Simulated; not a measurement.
## From contact to tunnelling in a linear Bi chain: transmission between the leads, stretch of the bond -0.2 Å

DFT PBE, plane waves, PAW; transmission of a junction in a chain.

The cell is now read as a scatterer between two semi-infinite leads, named by two sites one period apart. The scattering states in its self-consistent potential are matched to the leads' states at each energy. One point across is taken, as for a wire in vacuum.

The input, input.yaml:

```yaml
crystal:
  lattice:
    - [7.5, 0.0, 0.0]
    - [0.0, 7.5, 0.0]
    - [0.0, 0.0, 34.0608874262]
  atoms:
    - { symbol: Bi, position: [0.5, 0.5, 0.0] }
    - { symbol: Bi, position: [0.5, 0.5, 0.083822653] }
    - { symbol: Bi, position: [0.5, 0.5, 0.167645306] }
    - { symbol: Bi, position: [0.5, 0.5, 0.251467959] }
    - { symbol: Bi, position: [0.5, 0.5, 0.335290613] }
    - { symbol: Bi, position: [0.5, 0.5, 0.419113266] }
    - { symbol: Bi, position: [0.5, 0.5, 0.497064081] }
    - { symbol: Bi, position: [0.5, 0.5, 0.580886734] }
    - { symbol: Bi, position: [0.5, 0.5, 0.664709387] }
    - { symbol: Bi, position: [0.5, 0.5, 0.748532041] }
    - { symbol: Bi, position: [0.5, 0.5, 0.832354694] }
    - { symbol: Bi, position: [0.5, 0.5, 0.916177347] }
kpoints:
  mp_grid: { grid: [1, 1, 4] }
scf:
  occupations: { method: fermi_dirac, width: 0.05 }
hamiltonian:
  xc: pbe
output:
  transmission:
    e_range: [-2, 2]
    de: 0.035
    kmesh: [1, 1]
    reduced_basis: true
    leads: [[11, 0]]
  dos: { projected: true, e_range: [-4, 3] }
  write_potential: true
  write_density: true
  volumetric_format: npy
```

Run with:

```bash
dft run input.yaml --threads 4 --pin off --max-ram 8192MiB --backend cpu --events-out ev --progress --plain --runs-dir out
```

Before running it: what should come out for the open channels of the lead against energy?

Each channel passes at most one electron wave, so a value between whole numbers means that at least one channel is partly reflected.

By hand: the program gives 4.0242 × 10^14 S/m² over the cell's cross-section of 56.25 Å² = 5.625 × 10^-19 m², so one cell conducts 2.264 × 10^-4 S. Divided by G0 = 2e²/h = 7.748 × 10^-5 S this is 2.92 G0, a resistance of 4.42 kΩ.

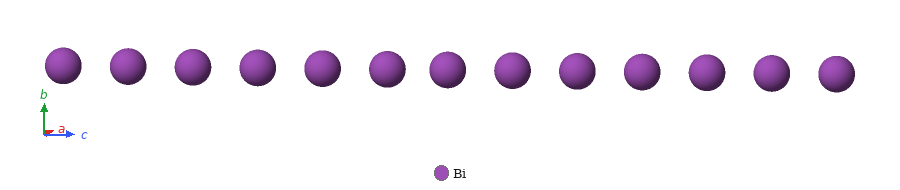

The cell of this step (bismuth purple). Some periodic images of atoms are drawn too.

Numbers from this step:

- transmission at the energy nearest the Fermi level, one spin: 2.922
- step of the lead's Hamiltonian: 9.3 meV
- conductance of the junction: 2.922 G₀

Transmission, one spin against energy, zero at the Fermi level:

| energy (eV) | transmission, one spin |
| --- | --- |
| -2.000 | 0.979 |
| -1.790 | 0.980 |
| -1.615 | 0.981 |
| -1.405 | 2.21 |
| -1.195 | 2.63 |
| -0.985 | 2.75 |
| -0.810 | 2.79 |
| -0.600 | 2.82 |
| -0.390 | 2.87 |
| -0.215 | 2.90 |
| -0.005 | 2.92 |
| 0.100 | 2.92 |
| 0.205 | 2.92 |
| 0.415 | 2.91 |
| 0.590 | 2.90 |
| 0.800 | 2.89 |
| 1.010 | 2.89 |
| 1.185 | 2.88 |
| 1.395 | 2.86 |
| 1.605 | 2.80 |
| 1.815 | 2.49 |

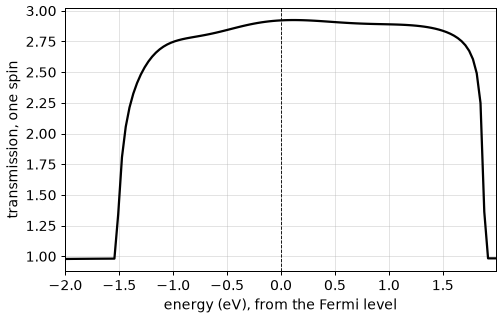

Transmission, one spin, plotted against energy.

The open channels of the lead, one spin by energy, zero at the Fermi level:

| energy (eV) | open channels of the lead, one spin |
| --- | --- |
| -2.0000 | 1 |
| -1.7550 | 1 |
| -1.5100 | 3 |
| -1.2650 | 3 |
| -0.9850 | 3 |
| -0.7400 | 3 |
| -0.4950 | 3 |
| -0.2500 | 3 |
| -0.0050 | 3 |
| 0.2400 | 3 |
| 0.4850 | 3 |
| 0.7650 | 3 |
| 1.0100 | 3 |
| 1.2550 | 3 |
| 1.5000 | 3 |
| 1.7450 | 3 |

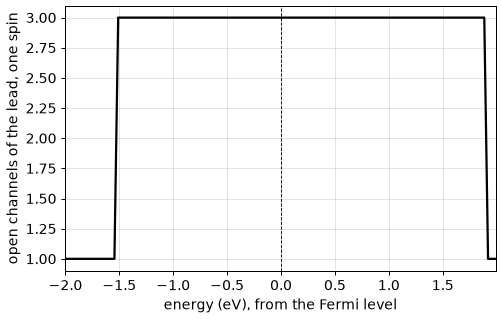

Open channels of the lead, one spin, plotted against energy.

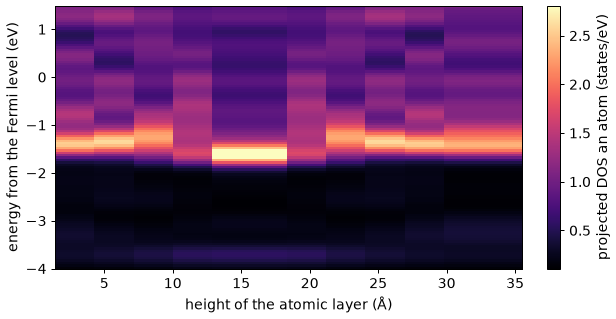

Projected DOS an atom over height of the atomic layer and energy from the Fermi level. Layers: Bi Bi Bi Bi Bi Bi Bi Bi Bi Bi Bi Bi (hydrogen named only where alone); broadened by a Gaussian of 0.15 eV, since few k-points sample the long cell.

Run time: 33 s on 4 threads of Intel Xeon Platinum 8488C (Sapphire Rapids), shared host (SCF, transmission and DOS, PBE, Bi, 12 atoms, k-mesh 1×1×4, cutoff 420 eV).

[Logs are printed without paths, hosts, clocks, repeated set-up lines and the standing remarks that a program may print on its own settings, such as how far it seeks lower states.]

[Hosts, paths, dates, database ids (printed as entryN), source tags and the programs' standing remarks are cut or masked in the printed files.]
